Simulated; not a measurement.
**C$_{19}$O$_{2}$: geometry relaxation (part 1 of 2)**

The run: geometry relaxation of C$_{19}$O$_{2}$ (slab, 21 atoms in the cell). Method and program: DFT PBE+D3(BJ), scalar-relativistic, plane waves, PAW.

The run did not end well. It belongs to a series of runs on one base structure; here: CO2 at a bridge C-C site, atoms relaxed. Figures and captions count atoms from 1; the log counts them from 0 in places.

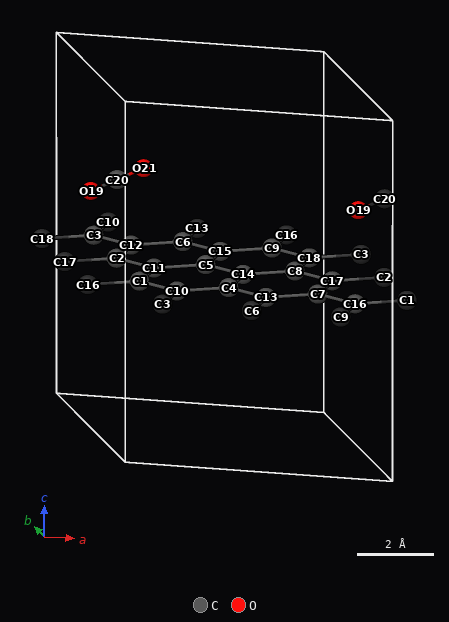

**Figure 1.** The structure as given in the input (ball-and-stick view of the cell of the calculation, with the vacuum cut short, seen slightly off an axis; neighbours outside the cell are drawn fainter; atoms are numbered from 1 in the order of the input). An atom can appear more than once, as a periodic image. Near neighbours in the periodic cell (some may lie outside the picture): C has 3 C at 1.42 Å; O has 1 C at 1.17 Å; C has 2 O at 1.17 Å.

Input file:
```yaml
crystal:
  lattice:
    - [7.3972164461, 0.0, 0.0]
    - [-3.698608223, 6.4061773596, 0.0]
    - [0.0, 0.0, 19.9400201741]
  atoms:
    - { symbol: C, position: [0.1111111111, 0.2222222222, 0.4262784052] }
    - { symbol: C, position: [0.1111111111, 0.5555555556, 0.4262784052] }
    - { symbol: C, position: [0.1111111111, 0.8888888889, 0.4262784052] }
    - { symbol: C, position: [0.4444444444, 0.2222222222, 0.4262784052] }
    - { symbol: C, position: [0.4444444444, 0.5555555556, 0.4262784052] }
    - { symbol: C, position: [0.4444444444, 0.8888888889, 0.4262784052] }
    - { symbol: C, position: [0.7777777778, 0.2222222222, 0.4262784052] }
    - { symbol: C, position: [0.7777777778, 0.5555555556, 0.4262784052] }
    - { symbol: C, position: [0.7777777778, 0.8888888889, 0.4262784052] }
    - { symbol: C, position: [0.2222222222, 0.1111111111, 0.426279417] }
    - { symbol: C, position: [0.2222222222, 0.4444444444, 0.426279417] }
    - { symbol: C, position: [0.2222222222, 0.7777777778, 0.426279417] }
    - { symbol: C, position: [0.5555555556, 0.1111111111, 0.426279417] }
    - { symbol: C, position: [0.5555555556, 0.4444444444, 0.426279417] }
    - { symbol: C, position: [0.5555555556, 0.7777777778, 0.426279417] }
    - { symbol: C, position: [0.8888888889, 0.1111111111, 0.426279417] }
    - { symbol: C, position: [0.8888888889, 0.4444444444, 0.426279417] }
    - { symbol: C, position: [0.8888888889, 0.7777777778, 0.426279417] }
    - { symbol: O, position: [0.0, 0.5, 0.5215651781] }
    - { symbol: C, position: [0.0763097196, 0.4125320749, 0.5476433865] }
    - { symbol: O, position: [0.1526194391, 0.3250641497, 0.5737215948] }
basis:
  ecutwfc: 600.0
  fft_grid_basis: typed
kpoints:
  mp_grid: { grid: [6, 6, 1] }
hamiltonian:
  xc: pbe
  dispersion: d3bj
  pseudopotentials: { kind: paw }
scf:
  occupations: { method: gaussian, width: 0.05 }
output:
  forces: true
  eigenvalues: true
efield:
  axis: 3
  dipole_correction: true
  ramp_width: 0.04
relax:
  adjacent_minimum: "off"
  f_tol: 0.04
  max_steps: 40
```

Launch command:
```bash
dft run input.yaml --threads 4 --pin off --max-ram 8847MiB --backend cpu --events-out ev --progress --plain --runs-dir out
```

Log:
```
Engine: dft, aarch64-unknown-linux-gnu
Pseudopotentials: kind: paw
Pseudopotential: C, paw, valence charge 4, recommended cutoff 420 eV (normal), C.paw
Pseudopotential: O, paw, valence charge 6, recommended cutoff 420 eV (normal), O.paw
Functional definition: PBE
  parameter kappa = 0.804
  parameter beta = 0.06672455060314922
  exchange = pbe_x(kappa = kappa, mu = beta*pi^2/3)
  correlation = pbe_c(beta = beta)
Crystal: 21 atoms, lattice volume = 944.915 Å³
Basis set: ecut = 600 eV, 31621 PW (Γ), exchange–correlation on 120×120×320 points (8 copies of the dense FFT grid, shifted against one another)
Bands: 65, of which v1, the nominal top of the filled ones, is band 44 counted from 1 (43 counted from 0)
Symmetry: 1 space group operations
Space group: P1 (ITA 1), of the structure as read, at distance tolerance 9.8e-5 Å
k-points: 20 of 36 (time reversal used)
Non-local potential: C, projectors of the file, l = 0: 2, l = 1: 2, l = 2: 1
Non-local potential: O, projectors of the file, l = 0: 2, l = 1: 2, l = 2: 1
PAW form: soft (Blöchl's): semilocal exchange-correlation on the pseudo side does not see the compensation charge
PAW one-centre angular grid: C, 110 points (default); XC on 64 Gauss nodes
PAW one-centre angular grid: O, 110 points (default); XC on 64 Gauss nodes
Initial density: superposition of atomic densities (neutral atoms: chi_scale 0, normalization atom), corrected by the library's trained network
Initial wavefunctions: pseudopotential atomic-orbital guess
Functional: x = pbe(κ = 0.804, μ = 0.2195149727645171), c = pbe(β = 0.06672455060314922)
SCF iter   1: F=—  HF=-5901.557977 eV  |F-HF|=—  |Δ(HF+E_count)|=         —  Δρ=3.43e-3  dr2=9.95e-2  ethr=1.77e-3  p=-0.005 e·Å  D=-9.72e-4 V/Å  ΔV_dip=0.02 eV  dr2_dipole=7.33e-5  V_vac-E_F(+/−)=4.47/4.45 eV  ⟨swp⟩=12.8  Hψ=8974  notcnv=0  defer=194
efield: sawtooth ramp at fractional position 0.9800 (placed from the atoms, in the widest stretch of the axis that holds none; the zero of the levels goes with the place), width 0.0400; the density the first Hamiltonian is built on has a dipole p = -0.005 e·Å; the dipole correction subtracts the counter field D = -9.72e-4 V/Å, which shifts the + side's vacuum level by +0.02 eV against the − side's; the planar-averaged density in the ramp window peaks in size at 1.1e-5 e/Å³
preconditioner: auto → LDOS  [metal: Δε(μ)=0.020 eV  Ē_g=13.692 eV  σ=0.050 eV  W_gap=0.22  n_scr=94 (ndim 8)  ℏωp=11.1 eV  f_vac=0.757  D(μ)=1.35/eV (n_scr^D=2)  β→1.0]
SCF iter   2: F=—  HF=-5901.613894 eV  |F-HF|=—  |Δ(HF+E_count)|=   5.59e-2  Δρ=5.73e-3  dr2=2.97e-1  ethr=1.13e-4  p=0.026 e·Å  D=5.01e-3 V/Å  ΔV_dip=-0.10 eV  dr2_dipole=5.41e-4  V_vac-E_F(+/−)=4.16/4.26 eV  ⟨swp⟩=3.4  Hψ=2780  notcnv=0  defer=319
SCF iter   3: F=—  HF=-5901.552738 eV  |F-HF|=—  |Δ(HF+E_count)|=   6.12e-2  Δρ=2.14e-3  dr2=4.43e-2  ethr=1.13e-4  p=0.046 e·Å  D=8.88e-3 V/Å  ΔV_dip=-0.18 eV  dr2_dipole=2.12e-4  V_vac-E_F(+/−)=4.12/4.29 eV  ⟨swp⟩=3.0  Hψ=2385  notcnv=0  defer=319
SCF iter   4: F=—  HF=-5901.544440 eV  |F-HF|=—  |Δ(HF+E_count)|=   8.30e-3  Δρ=8.14e-4  dr2=6.21e-3  ethr=5.03e-5  p=0.035 e·Å  D=6.72e-3 V/Å  ΔV_dip=-0.13 eV  dr2_dipole=1.76e-5  V_vac-E_F(+/−)=4.18/4.31 eV  ⟨swp⟩=2.0  Hψ=2432  notcnv=0  defer=319
SCF iter   5: F=—  HF=-5901.543189 eV  |F-HF|=—  |Δ(HF+E_count)|=   1.25e-3  Δρ=9.30e-5  dr2=6.64e-5  ethr=7.05e-6  p=0.037 e·Å  D=7.09e-3 V/Å  ΔV_dip=-0.14 eV  dr2_dipole=2.72e-7  V_vac-E_F(+/−)=4.17/4.31 eV  ⟨swp⟩=2.0  Hψ=1885  notcnv=0  defer=319
SCF iter   6: F=—  HF=-5901.543315 eV  |F-HF|=—  |Δ(HF+E_count)|=   1.25e-4  Δρ=2.89e-5  dr2=4.93e-6  ethr=4.55e-8  p=0.038 e·Å  D=7.27e-3 V/Å  ΔV_dip=-0.14 eV  dr2_dipole=3.01e-8  V_vac-E_F(+/−)=4.17/4.31 eV  ⟨swp⟩=30.6  Hψ=10589  notcnv=0
SCF iter   7: F=-5901.543329 eV  HF=-5901.543328 eV  |F-HF|=6.84e-7  |Δ(HF+E_count)|=   1.36e-5  Δρ=5.95e-6  dr2=1.48e-7  ethr=5.60e-9  p=0.038 e·Å  D=7.35e-3 V/Å  ΔV_dip=-0.15 eV  dr2_dipole=3.46e-11  V_vac-E_F(+/−)=4.17/4.31 eV  ⟨swp⟩=16.1  Hψ=6627  notcnv=0
SCF 1 converged in 7 iterations: F = -5901.543329 eV  dr2 = 1.48e-7
  greatest PAW one-centre occupation: 0.894 electrons in one spin orbital (limit 2), on the O atom at site 18 (counted from 0), in its partial waves of l = 0
relax step   1: F+E_penalty+E_count = -5901.54332884 eV  Δ(F+E_penalty+E_count) = +0.000e0 eV  max|allowed force component| = 5.373e0 eV/Å  Δτ_max = 0.0000 Å  (7 SCF iters, dr2 threshold 4.00e-5 eV, accepted)
Initial density: handed on by an earlier stage of this run
Initial wavefunctions: those handed on with the density
iter 1 solved again at ethr=3.41e-4 eV; its pass at ethr=3.10e-3 eV (dr2=3.00e-1 eV) is discarded
SCF iter   1: F=—  HF=-5902.761554 eV  |F-HF|=—  |Δ(HF+E_count)|=         —  Δρ=8.16e-3  dr2=3.05e-1  ethr=3.41e-4  p=0.038 e·Å  D=7.35e-3 V/Å  ΔV_dip=-0.15 eV  dr2_dipole=1.12e-4  V_vac-E_F(+/−)=4.18/4.33 eV  ⟨swp⟩=1.6  Hψ=5410  notcnv=0  defer=294
efield: sawtooth ramp at fractional position 0.9800 (handed on by an earlier solve), width 0.0400; the density the first Hamiltonian is built on has a dipole p = 0.038 e·Å; the dipole correction subtracts the counter field D = 7.35e-3 V/Å, which shifts the + side's vacuum level by -0.15 eV against the − side's; the planar-averaged density in the ramp window peaks in size at 3.0e-8 e/Å³
preconditioner: auto → LDOS  [metal: Δε(μ)=0.016 eV  Ē_g=13.515 eV  σ=0.050 eV  W_gap=0.18  n_scr=94 (ndim 8)  ℏωp=11.1 eV  f_vac=0.758  D(μ)=1.87/eV (n_scr^D=2)  β→1.0]
SCF iter   2: F=—  HF=-5902.755011 eV  |F-HF|=—  |Δ(HF+E_count)|=   6.54e-3  Δρ=4.81e-3  dr2=2.43e-1  ethr=3.41e-4  p=0.034 e·Å  D=6.52e-3 V/Å  ΔV_dip=-0.13 eV  dr2_dipole=3.09e-3  V_vac-E_F(+/−)=4.26/4.39 eV  ⟨swp⟩=3.9  Hψ=2608  notcnv=0  defer=294
SCF iter   3: F=—  HF=-5902.703092 eV  |F-HF|=—  |Δ(HF+E_count)|=   5.19e-2  Δρ=3.40e-3  dr2=1.06e-1  ethr=2.76e-4  p=-0.007 e·Å  D=-1.33e-3 V/Å  ΔV_dip=0.03 eV  dr2_dipole=8.07e-4  V_vac-E_F(+/−)=4.30/4.27 eV  ⟨swp⟩=2.5  Hψ=2512  notcnv=0  defer=315
SCF iter   4: F=—  HF=-5902.680653 eV  |F-HF|=—  |Δ(HF+E_count)|=   2.24e-2  Δρ=5.52e-4  dr2=2.41e-3  ethr=1.21e-4  p=0.010 e·Å  D=1.88e-3 V/Å  ΔV_dip=-0.04 eV  dr2_dipole=2.25e-5  V_vac-E_F(+/−)=4.24/4.28 eV  ⟨swp⟩=2.1  Hψ=1957  notcnv=0  defer=315
SCF iter   5: F=—  HF=-5902.680566 eV  |F-HF|=—  |Δ(HF+E_count)|=   8.72e-5  Δρ=2.66e-4  dr2=5.09e-4  ethr=2.73e-6  p=0.014 e·Å  D=2.60e-3 V/Å  ΔV_dip=-0.05 eV  dr2_dipole=7.37e-7  V_vac-E_F(+/−)=4.24/4.29 eV  ⟨swp⟩=2.0  Hψ=2112  notcnv=0  defer=315
SCF iter   6: F=-5902.680477 eV  HF=-5902.680469 eV  |F-HF|=8.25e-6  |Δ(HF+E_count)|=   9.70e-5  Δρ=5.65e-5  dr2=1.29e-5  ethr=1.14e-7  p=0.014 e·Å  D=2.69e-3 V/Å  ΔV_dip=-0.05 eV  dr2_dipole=1.89e-8  V_vac-E_F(+/−)=4.24/4.29 eV  ⟨swp⟩=19.7  Hψ=8925  notcnv=0
SCF 2 converged in 6 iterations: F = -5902.680477 eV  dr2 = 1.29e-5
  greatest PAW one-centre occupation: 0.889 electrons in one spin orbital (limit 2), on the O atom at site 18 (counted from 0), in its partial waves of l = 0
relax step   2: F+E_penalty+E_count = -5902.68047701 eV  Δ(F+E_penalty+E_count) = -1.137e0 eV  max|allowed force component| = 2.652e0 eV/Å  Δτ_max = 0.1914 Å  (6 SCF iters, dr2 threshold 1.00e-4 eV, accepted)
[... from here on the SCF iterations and repeated set-up lines of each step are left out, up to the last step ...]
SCF 3 converged in 6 iterations: F = -5903.174633 eV  dr2 = 6.29e-6
relax step   3: F+E_penalty+E_count = -5903.17463289 eV  Δ(F+E_penalty+E_count) = -4.942e-1 eV  max|allowed force component| = 1.325e0 eV/Å  Δτ_max = 0.1949 Å  (6 SCF iters, dr2 threshold 1.00e-4 eV, accepted)
SCF 4 converged in 6 iterations: F = -5903.419087 eV  dr2 = 7.64e-6
relax step   4: F+E_penalty+E_count = -5903.41908675 eV  Δ(F+E_penalty+E_count) = -2.445e-1 eV  max|allowed force component| = 7.342e-1 eV/Å  Δτ_max = 0.2000 Å  (6 SCF iters, dr2 threshold 1.00e-4 eV, accepted)
SCF 5 converged in 7 iterations: F = -5903.551502 eV  dr2 = 1.42e-6
relax step   5: F+E_penalty+E_count = -5903.55150214 eV  Δ(F+E_penalty+E_count) = -1.324e-1 eV  max|allowed force component| = 3.199e-1 eV/Å  Δτ_max = 0.2000 Å  (7 SCF iters, dr2 threshold 1.00e-4 eV, accepted)
SCF 6 converged in 7 iterations: F = -5903.610516 eV  dr2 = 6.97e-7
relax step   6: F+E_penalty+E_count = -5903.61051592 eV  Δ(F+E_penalty+E_count) = -5.901e-2 eV  max|allowed force component| = 1.743e-1 eV/Å  Δτ_max = 0.2000 Å  (7 SCF iters, dr2 threshold 1.94e-5 eV, accepted)
SCF 7 converged in 10 iterations: F = -5903.631748 eV  dr2 = 3.49e-11
relax step   7: F+E_penalty+E_count = -5903.63174775 eV  Δ(F+E_penalty+E_count) = -2.123e-2 eV  max|allowed force component| = 6.750e-2 eV/Å  Δτ_max = 0.2000 Å  (10 SCF iters, dr2 threshold 5.77e-6 eV, accepted)
SCF 8 converged in 10 iterations: F = -5903.634911 eV  dr2 = 9.26e-12
relax step   8: F+E_penalty+E_count = -5903.63491134 eV  Δ(F+E_penalty+E_count) = -3.164e-3 eV  max|allowed force component| = 9.308e-2 eV/Å  Δτ_max = 0.1278 Å  (10 SCF iters, accepted)
SCF 9 converged in 9 iterations: F = -5903.635143 eV  dr2 = 7.43e-11
relax step   9: F+E_penalty+E_count = -5903.63514311 eV  Δ(F+E_penalty+E_count) = -2.318e-4 eV  max|allowed force component| = 1.233e-1 eV/Å  Δτ_max = 0.0528 Å  (9 SCF iters, accepted)
SCF 10 converged in 5 iterations: F = -5903.636273 eV  dr2 = 7.68e-6
relax step  10: F+E_penalty+E_count = -5903.63627318 eV  Δ(F+E_penalty+E_count) = -1.130e-3 eV  max|allowed force component| = 5.307e-2 eV/Å  Δτ_max = 0.0348 Å  (5 SCF iters, dr2 threshold 1.52e-5 eV, accepted)
SCF 11 converged in 9 iterations: F = -5903.637603 eV  dr2 = 3.64e-11
relax step  11: F+E_penalty+E_count = -5903.63760346 eV  Δ(F+E_penalty+E_count) = -1.330e-3 eV  max|allowed force component| = 1.460e-1 eV/Å  Δτ_max = 0.0731 Å  (9 SCF iters, accepted)
SCF 12 converged in 9 iterations: F = -5903.639572 eV  dr2 = 3.26e-10
relax step  12: F+E_penalty+E_count = -5903.63957247 eV  Δ(F+E_penalty+E_count) = -1.969e-3 eV  max|allowed force component| = 4.758e-1 eV/Å  Δτ_max = 0.1959 Å  (9 SCF iters, dr2 threshold 3.95e-6 eV, accepted)
SCF 13 converged in 5 iterations: F = -5903.641324 eV  dr2 = 2.35e-5
relax step  13: F+E_penalty+E_count = -5903.64132434 eV  Δ(F+E_penalty+E_count) = -1.752e-3 eV  max|allowed force component| = 3.580e-1 eV/Å  Δτ_max = 0.0475 Å  (5 SCF iters, dr2 threshold 1.00e-4 eV, accepted)
SCF 14 converged in 6 iterations: F = -5903.643494 eV  dr2 = 2.23e-6
relax step  14: F+E_penalty+E_count = -5903.64349420 eV  Δ(F+E_penalty+E_count) = -2.170e-3 eV  max|allowed force component| = 2.081e-1 eV/Å  Δτ_max = 0.0878 Å  (6 SCF iters, dr2 threshold 7.26e-5 eV, accepted)
SCF 15 converged in 7 iterations: F = -5903.645343 eV  dr2 = 1.61e-7
relax step  15: F+E_penalty+E_count = -5903.64534253 eV  Δ(F+E_penalty+E_count) = -1.848e-3 eV  max|allowed force component| = 1.711e-1 eV/Å  Δτ_max = 0.1353 Å  (7 SCF iters, dr2 threshold 1.46e-5 eV, accepted)
SCF 16 converged in 7 iterations: F = -5903.646019 eV  dr2 = 3.72e-7
relax step  16: F+E_penalty+E_count = -5903.64601911 eV  Δ(F+E_penalty+E_count) = -6.766e-4 eV  max|allowed force component| = 1.622e-1 eV/Å  Δτ_max = 0.1223 Å  (7 SCF iters, dr2 threshold 9.89e-6 eV, accepted)
SCF 17 converged in 5 iterations: F = -5903.646354 eV  dr2 = 9.71e-6
relax step  17: F+E_penalty+E_count = -5903.64635365 eV  Δ(F+E_penalty+E_count) = -3.345e-4 eV  max|allowed force component| = 9.048e-2 eV/Å  Δτ_max = 0.0311 Å  (5 SCF iters, dr2 threshold 1.78e-5 eV, accepted)
SCF iter   1: F=—  HF=-5903.651463 eV  |F-HF|=—  |Δ(HF+E_count)|=         —  Δρ=1.56e-3  dr2=1.32e-2  ethr=1.67e-4  p=-0.006 e·Å  D=-1.21e-3 V/Å  ΔV_dip=0.02 eV  dr2_dipole=5.80e-6  V_vac-E_F(+/−)=4.27/4.25 eV  ⟨swp⟩=3.0  Hψ=3110  notcnv=0  defer=307
efield: sawtooth ramp at fractional position 0.9800 (handed on by an earlier solve), width 0.0400; the density the first Hamiltonian is built on has a dipole p = -0.006 e·Å; the dipole correction subtracts the counter field D = -1.21e-3 V/Å, which shifts the + side's vacuum level by +0.02 eV against the − side's; the planar-averaged density in the ramp window peaks in size at 1.9e-7 e/Å³
preconditioner: auto → LDOS  [metal: Δε(μ)=0.009 eV  Ē_g=13.502 eV  σ=0.050 eV  W_gap=0.10  n_scr=94 (ndim 8)  ℏωp=11.1 eV  f_vac=0.747  D(μ)=2.47/eV (n_scr^D=4)  β→1.0]
SCF iter   2: F=—  HF=-5903.648208 eV  |F-HF|=—  |Δ(HF+E_count)|=   3.26e-3  Δρ=7.30e-4  dr2=4.05e-3  ethr=1.49e-5  p=-0.007 e·Å  D=-1.29e-3 V/Å  ΔV_dip=0.03 eV  dr2_dipole=1.12e-5  V_vac-E_F(+/−)=4.27/4.24 eV  ⟨swp⟩=2.1  Hψ=2393  notcnv=0  defer=309
SCF iter   3: F=—  HF=-5903.646560 eV  |F-HF|=—  |Δ(HF+E_count)|=   1.65e-3  Δρ=2.33e-4  dr2=4.56e-4  ethr=4.60e-6  p=-0.006 e·Å  D=-1.24e-3 V/Å  ΔV_dip=0.02 eV  dr2_dipole=8.40e-7  V_vac-E_F(+/−)=4.28/4.25 eV  ⟨swp⟩=2.0  Hψ=1815  notcnv=0  defer=309
SCF iter   4: F=—  HF=-5903.646660 eV  |F-HF|=—  |Δ(HF+E_count)|=   9.99e-5  Δρ=1.40e-4  dr2=1.69e-4  ethr=5.18e-7  p=-0.007 e·Å  D=-1.30e-3 V/Å  ΔV_dip=0.03 eV  dr2_dipole=7.23e-10  V_vac-E_F(+/−)=4.28/4.25 eV  ⟨swp⟩=2.8  Hψ=1804  notcnv=0  defer=309
SCF iter   5: F=—  HF=-5903.646628 eV  |F-HF|=—  |Δ(HF+E_count)|=   3.18e-5  Δρ=5.04e-5  dr2=2.00e-5  ethr=1.92e-7  p=-0.007 e·Å  D=-1.31e-3 V/Å  ΔV_dip=0.03 eV  dr2_dipole=1.44e-8  V_vac-E_F(+/−)=4.28/4.25 eV  ⟨swp⟩=2.0  Hψ=1756  notcnv=0  defer=309
iter 6 did not close the SCF: its close was put off until two iterations running show no level that it waits for move by more than its bar (scf_convergence_deferred on its scf_iter line)
SCF iter   6: F=-5903.646623 eV  HF=-5903.646623 eV  |F-HF|=2.29e-7  |Δ(HF+E_count)|=   4.80e-6  Δρ=1.00e-5  dr2=5.32e-7  ethr=2.89e-9  p=-0.007 e·Å  D=-1.30e-3 V/Å  ΔV_dip=0.03 eV  dr2_dipole=3.78e-9  V_vac-E_F(+/−)=4.28/4.25 eV  ⟨swp⟩=14.0  Hψ=7744  notcnv=0
iter 7 did not close the SCF: its close was put off until two iterations running show no level that it waits for move by more than its bar (scf_convergence_deferred on its scf_iter line)
SCF iter   7: F=-5903.646623 eV  HF=-5903.646623 eV  |F-HF|=5.75e-8  |Δ(HF+E_count)|=   3.58e-9  Δρ=2.95e-6  dr2=2.48e-8  ethr=6.05e-10  p=-0.007 e·Å  D=-1.30e-3 V/Å  ΔV_dip=0.03 eV  dr2_dipole=7.68e-11  V_vac-E_F(+/−)=4.28/4.25 eV  ⟨swp⟩=6.5  Hψ=5042  notcnv=0
SCF iter   8: F=-5903.646623 eV  HF=-5903.646623 eV  |F-HF|=4.06e-9  |Δ(HF+E_count)|=   6.09e-8  Δρ=3.75e-7  dr2=5.98e-10  ethr=2.82e-11  p=-0.007 e·Å  D=-1.30e-3 V/Å  ΔV_dip=0.03 eV  dr2_dipole=1.23e-11  V_vac-E_F(+/−)=4.28/4.25 eV  ⟨swp⟩=6.7  Hψ=4841  notcnv=0
SCF 18 converged in 8 iterations: F = -5903.646623 eV  dr2 = 5.98e-10
relax step  18: F+E_penalty+E_count = -5903.64662337 eV  Δ(F+E_penalty+E_count) = -2.697e-4 eV  max|allowed force component| = 9.726e-2 eV/Å  Δτ_max = 0.0468 Å  (8 SCF iters, dr2 threshold 2.55e-6 eV, accepted)
SCF iter   1: F=—  HF=-5903.649436 eV  |F-HF|=—  |Δ(HF+E_count)|=         —  Δρ=1.19e-3  dr2=7.40e-3  ethr=8.67e-5  p=-0.007 e·Å  D=-1.30e-3 V/Å  ΔV_dip=0.03 eV  dr2_dipole=3.21e-12  V_vac-E_F(+/−)=4.28/4.25 eV  ⟨swp⟩=3.0  Hψ=3034  notcnv=0  defer=295
efield: sawtooth ramp at fractional position 0.9800 (handed on by an earlier solve), width 0.0400; the density the first Hamiltonian is built on has a dipole p = -0.007 e·Å; the dipole correction subtracts the counter field D = -1.30e-3 V/Å, which shifts the + side's vacuum level by +0.03 eV against the − side's; the planar-averaged density in the ramp window peaks in size at 2.1e-7 e/Å³
preconditioner: auto → LDOS  [metal: Δε(μ)=0.009 eV  Ē_g=13.501 eV  σ=0.050 eV  W_gap=0.10  n_scr=94 (ndim 8)  ℏωp=11.1 eV  f_vac=0.747  D(μ)=2.47/eV (n_scr^D=4)  β→1.0]
SCF iter   2: F=—  HF=-5903.647505 eV  |F-HF|=—  |Δ(HF+E_count)|=   1.93e-3  Δρ=5.29e-4  dr2=1.89e-3  ethr=8.41e-6  p=-0.007 e·Å  D=-1.37e-3 V/Å  ΔV_dip=0.03 eV  dr2_dipole=6.30e-9  V_vac-E_F(+/−)=4.28/4.25 eV  ⟨swp⟩=2.1  Hψ=2348  notcnv=0  defer=288
SCF iter   3: F=—  HF=-5903.646829 eV  |F-HF|=—  |Δ(HF+E_count)|=   6.76e-4  Δρ=1.48e-4  dr2=1.78e-4  ethr=2.15e-6  p=-0.007 e·Å  D=-1.33e-3 V/Å  ΔV_dip=0.03 eV  dr2_dipole=3.17e-9  V_vac-E_F(+/−)=4.28/4.25 eV  ⟨swp⟩=2.0  Hψ=1745  notcnv=0  defer=288
SCF iter   4: F=—  HF=-5903.646808 eV  |F-HF|=—  |Δ(HF+E_count)|=   2.11e-5  Δρ=1.11e-4  dr2=1.10e-4  ethr=2.02e-7  p=-0.007 e·Å  D=-1.33e-3 V/Å  ΔV_dip=0.03 eV  dr2_dipole=5.42e-11  V_vac-E_F(+/−)=4.28/4.25 eV  ⟨swp⟩=2.6  Hψ=1970  notcnv=0  defer=288
SCF iter   5: F=—  HF=-5903.646789 eV  |F-HF|=—  |Δ(HF+E_count)|=   1.94e-5  Δρ=4.93e-5  dr2=1.98e-5  ethr=1.25e-7  p=-0.007 e·Å  D=-1.32e-3 V/Å  ΔV_dip=0.03 eV  dr2_dipole=1.31e-10  V_vac-E_F(+/−)=4.28/4.25 eV  ⟨swp⟩=2.0  Hψ=1713  notcnv=0  defer=288
iter 6 did not close the SCF: its close was put off until two iterations running show no level that it waits for move by more than its bar (scf_convergence_deferred on its scf_iter line)
SCF iter   6: F=-5903.646783 eV  HF=-5903.646784 eV  |F-HF|=9.03e-7  |Δ(HF+E_count)|=   4.66e-6  Δρ=1.24e-5  dr2=1.13e-6  ethr=3.34e-9  p=-0.007 e·Å  D=-1.33e-3 V/Å  ΔV_dip=0.03 eV  dr2_dipole=3.61e-11  V_vac-E_F(+/−)=4.28/4.25 eV  ⟨swp⟩=12.9  Hψ=7506  notcnv=0
```

Cost: the PBE+D3(BJ) relaxation behind this (21 atoms in its input) was stopped at its time limit after 43 min of wall time on 4 threads of Arm Neoverse N1, with a peak memory of 3.6 GiB. The host was shared, and the program was a development build.
